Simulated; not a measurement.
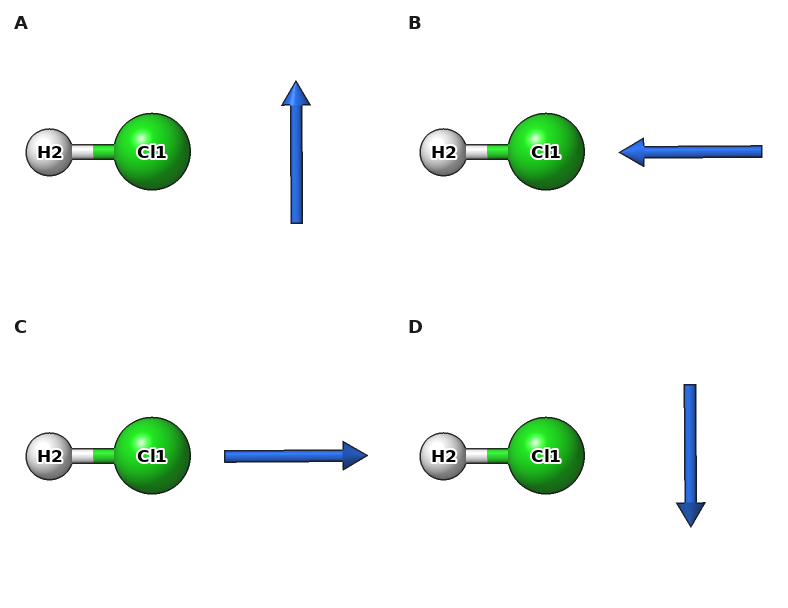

The same molecule four times, each with an arrow. The computed structure is the end point of a PBE0-D4/def2-TZVP optimisation. No frequency run is at hand to confirm it as a minimum. Method: RKS PBE0-D4/def2-TZVP.

Question: Which arrow points along the dipole moment, from the negative to the positive end?

Answer: B. The dipole moment is 1.26 D; it points from the side of Cl1 to the side of H2 (the outermost atoms at the two ends).

Time and hardware: the PBE0-D4/def2-TZVP relaxation behind this (2 atoms in its input) took 0.25 s on 4 threads of AMD EPYC 9R45. The host was shared, so the time is rough. The program was a development build.
